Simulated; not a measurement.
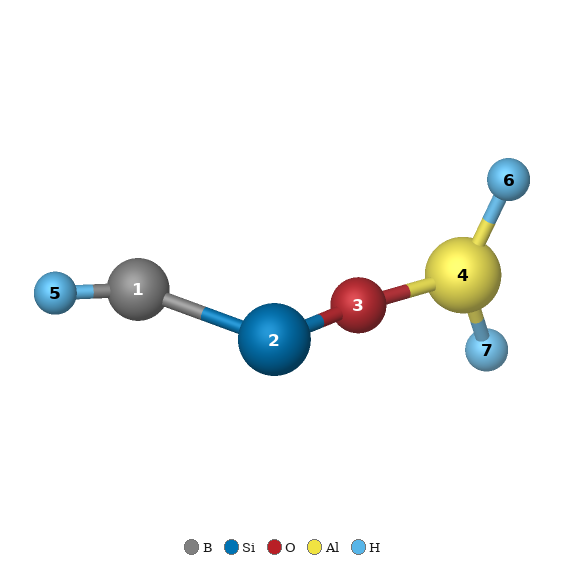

State: charge +1, singlet. The computed structure is the end point of a PBE0-D4/def2-TZVP optimisation. No frequency run is at hand to confirm it as a minimum.

What is the geometry at B1?

B1 has 2 neighbours (Si2 at 2.13, H5 at 1.19 Å); the arrangement is bent.

What is the geometry at O3?

O3 has 2 neighbours (Si2 at 1.57, Al4 at 1.76 Å); the arrangement is linear.

What is the geometry at Si2?

Si2 has 2 neighbours (B1 at 2.13, O3 at 1.57 Å); the arrangement is bent.

How are the neighbours of atom 4 arranged?

Al4 has 3 neighbours (O3 at 1.76, H6 at 1.56, H7 at 1.56 Å); the arrangement is trigonal planar.

Run time: the PBE0-D4/def2-TZVP run behind this (7 atoms in its input) took 24 s on 2 threads of Arm Neoverse V1. The host was shared, and the program was a development build.
